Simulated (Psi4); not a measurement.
Geometry relaxation of KBr (charge +1) (part 1 of 3)

The run: geometry relaxation of KBr, charge +1, multiplicity 2. Method and program: HF/STO-3G, UHF (Psi4 1.11).

The geometry was optimised with hf/STO-3G.

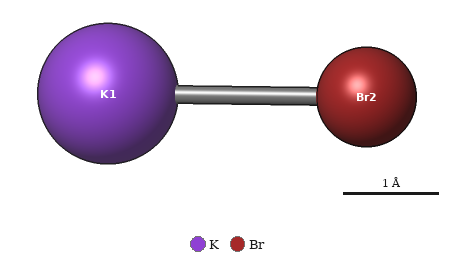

Figure 1. The starting structure (ball-and-stick view, seen at a tilt; atoms are numbered from 1 in the order of the input). Sticks mark near contacts. Bond lengths as drawn: Br–K 2.78 Å.

### Input (brk.py)
```python
import psi4

psi4.set_memory('1600 MB')
psi4.set_num_threads(1)
psi4.set_output_file('brk.out', False)

geom = psi4.geometry("""
1 2
K      2.24702231    -0.84330729     1.12301321
Br    -2.22756002     0.74240536    -1.13356355
units au
symmetry c1
""")

options = {'reference': 'uhf'}
psi4.set_options(options)

e_tot, wfn = psi4.optimize('hf/STO-3G', molecule=geom, return_wfn=True)
print('E =', round(e_tot, 9))
geom.save_xyz_file('final.xyz', False)
```

Machine: 1 thread of Intel Xeon @ 2.50GHz (Skylake/Cascade Lake), 64 GiB of memory available, shared host.

Run as:
```bash
python brk.py
```

### Output
```
Psi4 1.11 release

gradient() will perform analytic gradient computation.

   => Loading Basis Set <=

    Name: STO-3G
    Role: ORBITAL
    Keyword: BASIS

         ---------------------------------------------------------
                                   SCF
                              UHF Reference
                        1 Threads,   1525 MiB Core
         ---------------------------------------------------------

  ==> Geometry <==

    Molecular point group: c1
    Full point group: C_inf_v

    Geometry (in Bohr), charge = 1, multiplicity = 2:

       Center              X                  Y                   Z               Mass
    ------------   -----------------  -----------------  -----------------  -----------------
         K           -0.000000000000     0.000000000000     3.518916850572    38.963706486400
         BR           0.000000000000    -0.000000000000    -1.737366086076    78.918337600000

  Running in c1 symmetry.

  Rotational constants: A = ************  B =      0.08353  C =      0.08353 [cm^-1]
  Rotational constants: A = ************  B =   2504.18801  C =   2504.18801 [MHz]
  Nuclear repulsion =  126.515259550346485

  Charge       = 1
  Multiplicity = 2
  Electrons    = 53
  Nalpha       = 27
  Nbeta        = 26

  ==> Algorithm <==

  SCF Algorithm Type is DF.
  DIIS enabled.
  MOM disabled.
  Fractional occupation disabled.
  Guess Type is SAD.
  Energy threshold   = 1.00e-08
  Density threshold  = 1.00e-08
  Integral threshold = 1.00e-12

  ==> Primary Basis <==

  Basis Set: STO-3G
    Blend: STO-3G
    Number of shells: 15
    Number of basis functions: 31
    Number of Cartesian functions: 32
    Spherical Harmonics?: true
    Max angular momentum: 2

   => Loading Basis Set <=

    Name: (STO-3G AUX)
    Role: JKFIT
    Keyword: DF_BASIS_SCF

  ==> Integral Setup <==

  DFHelper Memory: AOs need 0.004 GiB; user supplied 1.118 GiB.
  SCF_SUBTYPE=INCORE selected. In-core MEM_DF algorithm will be used.
  Using in-core AOs.

  ==> MemDFJK: Density-Fitted J/K Matrices <==

    J tasked:                   Yes
    K tasked:                   Yes
    wK tasked:                   No
    Memory [MiB]:              1144
    Algorithm:                 Core
    Schwarz Cutoff:           1E-12
    Mask sparsity (%):      14.5682
    Fitting Condition:        1E-10

   => Auxiliary Basis Set <=

  Basis Set: (STO-3G AUX)
    Blend: DEF2-UNIVERSAL-JKFIT
    Number of shells: 104
    Number of basis functions: 426
    Number of Cartesian functions: 574
    Spherical Harmonics?: true
    Max angular momentum: 5

  Minimum eigenvalue in the overlap matrix is 3.4865122652E-01.
  Reciprocal condition number of the overlap matrix is 1.9839948721E-01.
    Using symmetric orthogonalization.

  ==> Pre-Iterations <==

  SCF Guess: Superposition of Atomic Densities via on-the-fly atomic UHF (no occupation information).

   -------------------------
    Irrep   Nso     Nmo
   -------------------------
     A         31      31
   -------------------------
    Total      31      31
   -------------------------

  ==> Iterations <==

                           Total Energy        Delta E     RMS |[F,P]|

   @DF-UHF iter SAD: -3136.09799147704371   -3.13610e+03   0.00000e+00
   @DF-UHF iter   1: -3137.65920504121459   -1.56121e+00   3.70719e-03 DIIS/ADIIS
   @DF-UHF iter   2: -3137.66841673640420   -9.21170e-03   5.22862e-04 DIIS/ADIIS
   @DF-UHF iter   3: -3137.66880464143287   -3.87905e-04   1.17314e-04 DIIS/ADIIS
   @DF-UHF iter   4: -3137.66883232363853   -2.76822e-05   2.30539e-05 DIIS
   @DF-UHF iter   5: -3137.66883350478156   -1.18114e-06   5.13376e-06 DIIS
   @DF-UHF iter   6: -3137.66883356946437   -6.46828e-08   8.55031e-07 DIIS
   @DF-UHF iter   7: -3137.66883357119195   -1.72759e-09   7.14591e-08 DIIS
   @DF-UHF iter   8: -3137.66883357120196   -1.00044e-11   5.90261e-09 DIIS
  Energy and wave function converged.

  ==> Post-Iterations <==

   @Spin Contamination Metric:   7.480953104E-04
   @S^2 Expected:                7.500000000E-01
   @S^2 Observed:                7.507480953E-01
   @S   Expected:                5.000000000E-01
   @S   Observed:                5.000000000E-01

    Orbital Energies [Eh]
    ---------------------

    Alpha Occupied:

       1A   -484.734632     2A   -132.195136     3A    -63.457973
       4A    -58.011450     5A    -58.005261     6A    -58.004746
       7A    -14.412385     8A    -11.517632     9A    -11.517499
      10A    -11.517262    11A     -9.402220    12A     -7.161486
      13A     -7.140053    14A     -7.136701    15A     -2.510927
      16A     -2.507180    17A     -2.504353    18A     -2.490647
      19A     -2.490554    20A     -1.916857    21A     -1.151515
      22A     -1.133201    23A     -1.132529    24A     -1.080995
      25A     -0.626041    26A     -0.572472    27A     -0.563185

    Alpha Virtual:

      28A     -0.024155    29A      0.138860    30A      0.141571
      31A      0.232859

    Beta Occupied:

       1A   -484.731886     2A   -132.195200     3A    -63.455529
       4A    -58.004061     5A    -58.003660     6A    -58.002291
       7A    -14.412493     8A    -11.517554     9A    -11.517542
      10A    -11.517434    11A     -9.393761    12A     -7.136563
      13A     -7.134964    14A     -7.133509    15A     -2.501993
      16A     -2.500013    17A     -2.497256    18A     -2.489188
      19A     -2.489027    20A     -1.917047    21A     -1.142576
      22A     -1.132760    23A     -1.132666    24A     -0.976216
      25A     -0.539990    26A     -0.530784

    Beta Virtual:

      27A     -0.118815    28A     -0.022971    29A      0.141251
      30A      0.143614    31A      0.236601

    Final Occupation by Irrep:
              A
    DOCC [    26 ]
    SOCC [     1 ]
    NA   [    27 ]
    NB   [    26 ]

  @DF-UHF Final Energy: -3137.66883357120196

   => Energetics <=

    Nuclear Repulsion Energy =            126.5152595503464852
    One-Electron Energy =               -4619.4673290840928530
    Two-Electron Energy =                1355.2832359625442677
    Total Energy =                      -3137.6688335712015032

  UHF NO Occupations:
  HONO-2 :   25  A 1.9999812
  HONO-1 :   26  A 1.9996520
  HONO-0 :   27  A 1.0000000
  LUNO+0 :   28  A 0.0003480
  LUNO+1 :   29  A 0.0000188
  LUNO+2 :   30  A 0.0000071
  LUNO+3 :   31  A 0.0000002

Computation Completed

Properties will be evaluated at   0.000000,   0.000000,   0.000000 [a0]

Properties computed using the SCF density matrix

 Multipole Moments:

 ------------------------------------------------------------------------------------
     Multipole            Electronic (a.u.)      Nuclear  (a.u.)        Total (a.u.)
 ------------------------------------------------------------------------------------

 L = 1.  Multiply by 2.5417464519 to convert [e a0] to [Debye]
 Dipole X            :         -0.0000000           -0.0000000           -0.0000000
 Dipole Y            :         -0.0000000            0.0000000           -0.0000000
 Dipole Z            :         -3.0814829            6.0516071            2.9701243
 Magnitude           :                                                    2.9701243

 ------------------------------------------------------------------------------------

	total time  =          1 seconds =       0.02 minutes

         ------------------------------------------------------------
                                   SCF GRAD
         ------------------------------------------------------------

  ==> Geometry <==

    Molecular point group: c1
    Full point group: C_inf_v

    Geometry (in Bohr), charge = 1, multiplicity = 2:

       Center              X                  Y                   Z               Mass
    ------------   -----------------  -----------------  -----------------  -----------------
         K           -0.000000000000     0.000000000000     3.518916850572    38.963706486400
         BR           0.000000000000    -0.000000000000    -1.737366086076    78.918337600000

  Nuclear repulsion =  126.515259550346485

  ==> Basis Set <==

  Basis Set: STO-3G
    Blend: STO-3G
    Number of shells: 15
    Number of basis functions: 31
    Number of Cartesian functions: 32
    Spherical Harmonics?: true
    Max angular momentum: 2

  ==> DFJKGrad: Density-Fitted SCF Gradients <==

    Gradient:                    1
    J tasked:                  Yes
    K tasked:                  Yes
    wK tasked:                  No
    Integrals threads:           1
    Memory [MiB]:             1144
    Schwarz Cutoff:          1E-12
    Fitting Condition:       1E-10

   => Auxiliary Basis Set <=

  Basis Set: (STO-3G AUX)
    Blend: DEF2-UNIVERSAL-JKFIT
    Number of shells: 104
    Number of basis functions: 426
    Number of Cartesian functions: 574
    Spherical Harmonics?: true
    Max angular momentum: 5

  -Total Gradient:
     Atom            X                  Y                   Z
    ------   -----------------  -----------------  -----------------
       1        0.000000000000    -0.000000000000    -0.034599451227
       2       -0.000000000000     0.000000000000     0.034599451285

	total time  =          1 seconds =       0.02 minutes

    			-----------------------------------------

    			 OPTKING 3.0: for geometry optimizations

    			        with contributions from

    			-----------------------------------------

	                            ===> Fragment 1 <==

	 Z (Atomic Numbers)          Masses                          Geom
	      19.000000            38.963706         -0.00000000  0.00000000  3.51891685
	      35.000000            78.918338          0.00000000 -0.00000000 -1.73736609

	 - Coordinate -           - BOHR/RAD -       - ANG/DEG -
	 R(1,2)           =         5.256283           2.781505

	        --- Internal Coordinate Step in ANG or DEG, aJ/ANG or AJ/DEG ---
	-------------------------------------------------------------------------------
	           Coordinate      Previous         Force          Change          New
	           ----------      --------        ------          ------        ------
	               R(1,2)       2.78151        0.28506        0.25975       3.04126
	-------------------------------------------------------------------------------

	                                 ==> Convergence Check <==

	Measures of convergence in internal coordinates in au.

	Criteria marked as inactive (o), active & met (*), and active & unmet ( ).

	----------------------------------------------------------------------------------------------~
	   Step    Total Energy     Delta E     Max Force     RMS Force      Max Disp      RMS Disp   ~
	----------------------------------------------------------------------------------------------~
	  Convergence Criteria     1.00e-06 *    3.00e-04 *             o    1.20e-03 *             o~
	----------------------------------------------------------------------------------------------~
	     1   -3137.66883357   -3.14e+03      3.46e-02      3.46e-02 o    4.91e-01      4.91e-01 o  ~
	----------------------------------------------------------------------------------------------

Next Geometry in Ang
	Fragment 1 (Ang)

	    K  -0.0000000000   0.0000000000   1.9920078689
	   Br   0.0000000000  -0.0000000000  -1.0492518046

    Structure for next step:
    Molecular point group: c1
    Full point group: C_inf_v

    Geometry (in Bohr), charge = 1, multiplicity = 2:

    K           -0.000000000000     0.000000000000     3.847535547169
    BR           0.000000000000    -0.000000000000    -1.899612312106

gradient() will perform analytic gradient computation.

  ==> Geometry <==

    Molecular point group: c1
    Full point group: C_inf_v

    Geometry (in Bohr), charge = 1, multiplicity = 2:

       Center              X                  Y                   Z               Mass
    ------------   -----------------  -----------------  -----------------  -----------------
         K           -0.000000000000     0.000000000000     3.847535547169    38.963706486400
         BR           0.000000000000    -0.000000000000    -1.899612312106    78.918337600000

  Running in c1 symmetry.

  Rotational constants: A = ************  B =      0.06987  C =      0.06987 [cm^-1]
  Rotational constants: A = ************  B =   2094.68952  C =   2094.68952 [MHz]
  Nuclear repulsion =  115.709568690972588

  Charge       = 1
  Multiplicity = 2
  Electrons    = 53
  Nalpha       = 27
  Nbeta        = 26

  ==> Algorithm <==

  SCF Algorithm Type is DF.
  DIIS enabled.
  MOM disabled.
  Fractional occupation disabled.
  Guess Type is READ.
  Energy threshold   = 1.00e-08
  Density threshold  = 1.00e-08
  Integral threshold = 1.00e-12

   => Loading Basis Set <=

    Name: STO-3G
    Role: ORBITAL
    Keyword: BASIS

  Reading orbitals from file s2/brk.default.1912081.180.npy, no projection.

   => Auxiliary Basis Set <=

  Basis Set: (STO-3G AUX)
    Blend: DEF2-UNIVERSAL-JKFIT
    Number of shells: 104
    Number of basis functions: 426
    Number of Cartesian functions: 574
    Spherical Harmonics?: true
    Max angular momentum: 5

  Minimum eigenvalue in the overlap matrix is 3.8996785854E-01.
  Reciprocal condition number of the overlap matrix is 2.3220202183E-01.
    Using symmetric orthogonalization.

  ==> Pre-Iterations <==

  SCF Guess: Orbitals guess was supplied from a previous computation.

   -------------------------------------------------------
    Irrep   Nso     Nmo     Nalpha   Nbeta   Ndocc  Nsocc
   -------------------------------------------------------
     A         31      31      27      26      26       1
   -------------------------------------------------------
    Total      31      31      27      26      26       1
   -------------------------------------------------------

  ==> Iterations <==

                           Total Energy        Delta E     RMS |[F,P]|

   @DF-UHF iter   0: -3137.66922164013386   -3.13767e+03   5.61260e-03
   @DF-UHF iter   1: -3137.67663658249649   -7.41494e-03   1.75384e-04 DIIS/ADIIS
   @DF-UHF iter   2: -3137.67666316139594   -2.65789e-05   2.67918e-05 DIIS
   @DF-UHF iter   3: -3137.67666395980996   -7.98414e-07   4.91474e-06 DIIS
   @DF-UHF iter   4: -3137.67666399486143   -3.50515e-08   4.36351e-07 DIIS
   @DF-UHF iter   5: -3137.67666399519976   -3.38332e-10   6.02917e-08 DIIS
   @DF-UHF iter   6: -3137.67666399520795   -8.18545e-12   1.02653e-08 DIIS
   @DF-UHF iter   7: -3137.67666399520795    0.00000e+00   1.99943e-09 DIIS
  Energy and wave function converged.

  ==> Post-Iterations <==

   @Spin Contamination Metric:   7.856199223E-04
   @S^2 Expected:                7.500000000E-01
   @S^2 Observed:                7.507856199E-01
   @S   Expected:                5.000000000E-01
   @S   Observed:                5.000000000E-01

    Final Occupation by Irrep:
              A
    DOCC [    26 ]
    SOCC [     1 ]
    NA   [    27 ]
    NB   [    26 ]

  @DF-UHF Final Energy: -3137.67666399520795

   => Energetics <=

    Nuclear Repulsion Energy =            115.7095686909725885
    One-Electron Energy =               -4598.4771008049574448
    Two-Electron Energy =                1345.0908681187770526
    Total Energy =                      -3137.6766639952079458

  UHF NO Occupations:
  HONO-2 :   25  A 1.9999887
  HONO-1 :   26  A 1.9996243
  HONO-0 :   27  A 1.0000000
  LUNO+0 :   28  A 0.0003757
  LUNO+1 :   29  A 0.0000113
  LUNO+2 :   30  A 0.0000058
  LUNO+3 :   31  A 0.0000000

Computation Completed

Properties will be evaluated at   0.000000,   0.000000,   0.000000 [a0]

Properties computed using the SCF density matrix

 Multipole Moments:

 ------------------------------------------------------------------------------------
     Multipole            Electronic (a.u.)      Nuclear  (a.u.)        Total (a.u.)
 ------------------------------------------------------------------------------------

 L = 1.  Multiply by 2.5417464519 to convert [e a0] to [Debye]
 Dipole X            :          0.0000000           -0.0000000            0.0000000
 Dipole Y            :         -0.0000000            0.0000000           -0.0000000
 Dipole Z            :         -3.2999729            6.6167445            3.3167716
 Magnitude           :                                                    3.3167716

 ------------------------------------------------------------------------------------

	total time  =          0 seconds =       0.00 minutes

         ------------------------------------------------------------
                                   SCF GRAD
         ------------------------------------------------------------

  ==> Geometry <==

    Molecular point group: c1
    Full point group: C_inf_v

    Geometry (in Bohr), charge = 1, multiplicity = 2:

       Center              X                  Y                   Z               Mass
    ------------   -----------------  -----------------  -----------------  -----------------
         K           -0.000000000000     0.000000000000     3.847535547169    38.963706486400
         BR           0.000000000000    -0.000000000000    -1.899612312106    78.918337600000

  Nuclear repulsion =  115.709568690972588

   => Auxiliary Basis Set <=
```

Cost: the Psi4 run behind this (2 atoms in its input) took 8.1 s of wall time on one thread of Intel Xeon Platinum 8259CL (Skylake/Cascade Lake). The machine was shared, so the time is rough.
